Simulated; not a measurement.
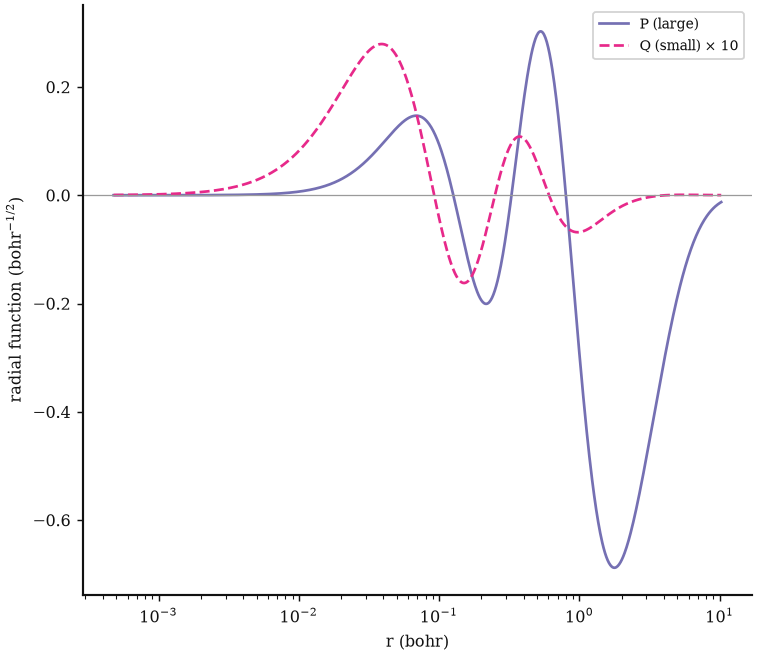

*The large and small radial components of one occupied spinor.*

It is 6d3/2. The spinor has κ = 2: the large component has l = 2 and 3 radial nodes (r = 0.126, 0.328 and 0.801 bohr), the small one has l = 1. The small component carries 0.011 % of the norm; ⟨r⟩ = 2.46 bohr and the eigenvalue is −3.25 eV. The nodes of P give n − l − 1 and its extent picks the shell; Q has as many nodes as P for κ < 0 and one more for κ > 0.

## Atomic calculation for Db

Atomic dubnium (Db) in the configuration [Rn] 5f14 6d3 7s2 (6d3/2: 3). Computed at this level: Dirac Kohn-Sham, PBEsol, spin-unpolarised, spherical densities, finite nucleus (the in-house radial solver).

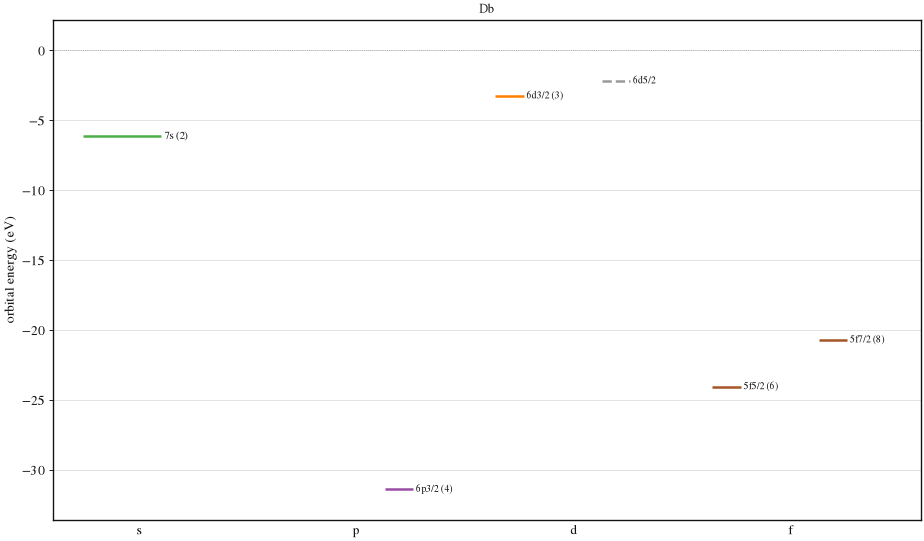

*The outer levels are drawn by angular momentum (occupations in brackets, the lower j at the left of each column, empty levels dashed).*

The highest occupied level is 6d3/2 at −3.25 eV. The highest 4 occupied levels, from the top down, are 6d3/2 (−3.25 eV), 7s (−6.14 eV), 5f7/2 (−20.7 eV), 5f5/2 (−24.1 eV). The lowest empty level drawn is 6d5/2 at −2.17 eV. Spin-orbit splittings: 6d 1.08 eV, 5f 3.33 eV.

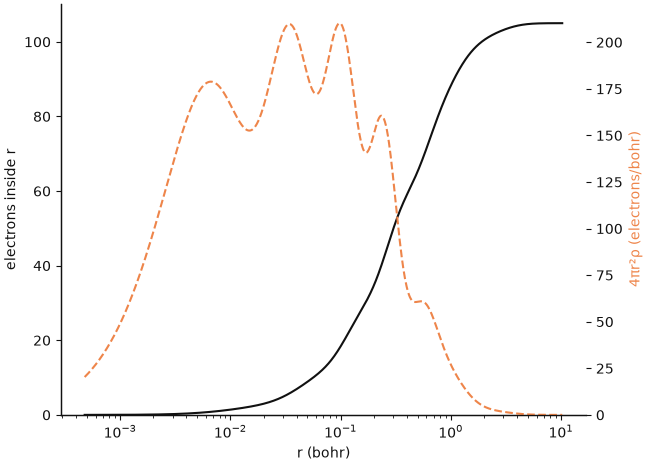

*The number of electrons inside radius r (solid) and the radial density 4πr²ρ (dashed).*

The count levels off at 105 electrons. Half of them lie within 0.323 bohr, 90 % within 1.31 bohr and 99 % within 3.58 bohr. The radial density has minima at 0.0149, 0.0603, 0.171 and 0.479 bohr, where the count stands at 2.2, 10.7, 30.4 and 64.0; these part the shells that the density resolves.

Input and output of the run follow.

### Input
```
Z 105
configuration [Rn] 5f14 6d3 7s2
relativity Dirac
functional pbe_sol,pbe_sol
spin unpolarised
j_filling energy
nucleus finite rms 5.9599 fm
c 137.035999084
```

Energies in input and log are in hartree, lengths in bohr (the nuclear radius in fm).

### The program's output
```
1s1/2   1   2.0000       -5917.56134416
2s1/2   1   2.0000       -1165.89118321
2p1/2   1   2.0000       -1132.16799045
2p3/2   1   4.0000        -854.06593153
3s1/2   1   2.0000        -306.26584588
3p1/2   1   2.0000        -290.18288588
3p3/2   1   4.0000        -223.94774855
3d3/2   1   4.0000        -198.69178854
3d5/2   1   6.0000        -186.49663053
4s1/2   1   2.0000         -83.90629498
4p1/2   1   2.0000         -76.24191698
4p3/2   1   4.0000         -57.86990141
4d3/2   1   4.0000         -45.84050779
4d5/2   1   6.0000         -42.68436808
4f5/2   1   6.0000         -26.83640877
4f7/2   1   8.0000         -25.93497844
5s1/2   1   2.0000         -20.07192758
5p1/2   1   2.0000         -16.78896438
5p3/2   1   4.0000         -11.81200210
5d3/2   1   4.0000          -7.01786391
5d5/2   1   6.0000          -6.29283061
5f5/2   1   6.0000          -0.88383104
5f7/2   1   8.0000          -0.76143527
6s1/2   1   2.0000          -3.02573567
6p1/2   1   2.0000          -1.98345931
6p3/2   1   4.0000          -1.15379510
6d3/2   1   3.0000          -0.11944606
6d5/2   1   0.0000          -0.07988289
7s1/2   1   2.0000          -0.22549304
Etot -39710.17332379329
Ekin 53102.01079949361
Encl -106684.00579942792
Eh 14479.869454222415
Exc -608.0477780813976
err 1.6112879978478175e-08
it 15
```

### Orbitals

```csv
orbital,occupation,energy (eV),⟨r⟩ (bohr),outer maximum (bohr)
1s,2,−161025.0,0.01107,0.00622
2s,2,−31725.5,0.04548,0.0391
2p1/2,2,−30807.9,0.03593,0.0265
2p3/2,4,−23240.3,0.04810,0.0373
3s,2,−8333.9,0.1195,0.112
3p1/2,2,−7896.3,0.1111,0.102
3p3/2,4,−6093.9,0.1328,0.123
3d3/2,4,−5406.7,0.1136,0.0937
3d5/2,6,−5074.8,0.1197,0.0990
4s,2,−2283.2,0.2571,0.247
4p1/2,2,−2074.6,0.2532,0.242
4p3/2,4,−1574.7,0.2938,0.281
4d3/2,4,−1247.4,0.2862,0.267
4d5/2,6,−1161.5,0.2975,0.278
4f5/2,6,−730.256,0.2782,0.229
4f7/2,8,−705.727,0.2835,0.234
5s,2,−546.185,0.5161,0.498
5p1/2,2,−456.851,0.5283,0.505
5p3/2,4,−321.421,0.6119,0.581
5d3/2,4,−190.966,0.6598,0.609
5d5/2,6,−171.237,0.6872,0.632
6s,2,−82.334,1.115,1.02
6p1/2,2,−53.973,1.222,1.10
6p3/2,4,−31.396,1.496,1.31
5f5/2,6,−24.050,0.8898,0.716
5f7/2,8,−20.720,0.9171,0.731
7s,2,−6.136,3.156,2.66
6d3/2,3,−3.250,2.457,1.78
6d5/2,0,−2.174,2.750,1.92
```

### Summary

- outcome: converged
- total energy: −39710.1733 hartree
- kinetic energy: 53102.0108 hartree
- electron–nucleus energy: −106684.0058 hartree
- Hartree energy: 14479.8695 hartree
- exchange–correlation energy: −608.047778 hartree
- radius at density 0.001 e/bohr³: 4.87 bohr
- SCF iterations: 15
- hardware: 1 CPU thread, shared host
- wall time: 2.6 s
